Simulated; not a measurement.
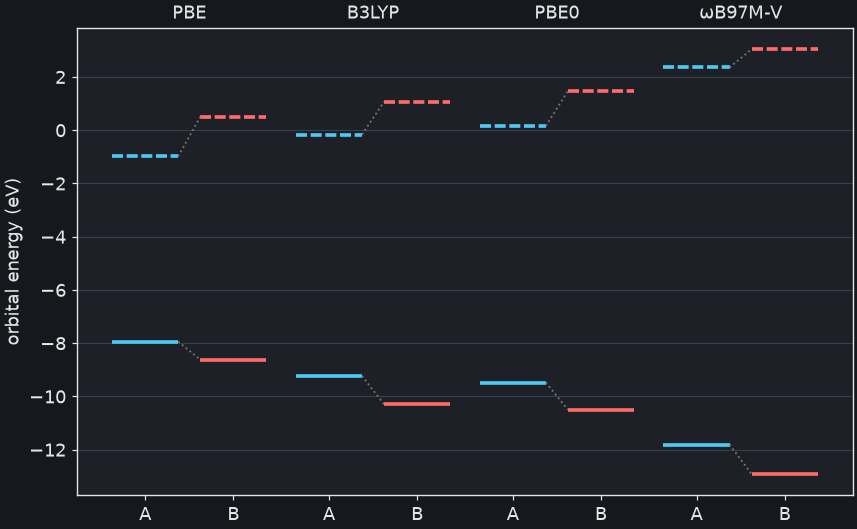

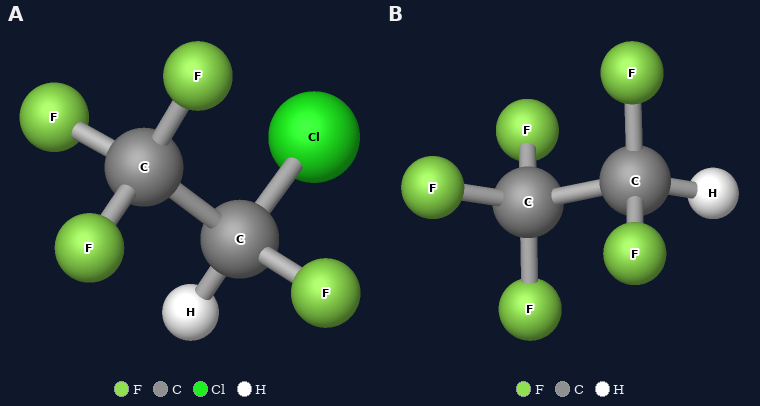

One change: A, C₂HClF₄ (SMILES F[C@H](Cl)C(F)(F)F), becomes B, C₂HF₅ (SMILES FC(F)C(F)(F)F). Cl on C is replaced by F. HOMO (solid) and LUMO (dashed) computed in def2-TZVPP at PBE0-D4/def2-TZVP geometries, both minima by their frequencies, gas phase. Empty levels above zero depend strongly on the basis.

### What does the change do to HOMO and LUMO?

PBE: the HOMO falls by 0.68 eV, the LUMO rises by 1.48 eV, and the separation goes from 6.96 to 9.13 eV. B3LYP: the HOMO falls by 1.07 eV, the LUMO rises by 1.23 eV, and the separation goes from 9.07 to 11.37 eV. PBE0: the HOMO falls by 1.02 eV, the LUMO rises by 1.31 eV, and the separation goes from 9.64 to 11.96 eV. ωB97M-V: the HOMO falls by 1.11 eV, the LUMO rises by 0.69 eV, and the separation goes from 14.16 to 15.96 eV.

### Do the functionals agree on the effect?

They agree on the direction for both levels; the HOMO shift lies between −1.11 and −0.68 eV and the LUMO shift between 0.69 and 1.48 eV, while the separations themselves differ by up to 7.2 eV between functionals.
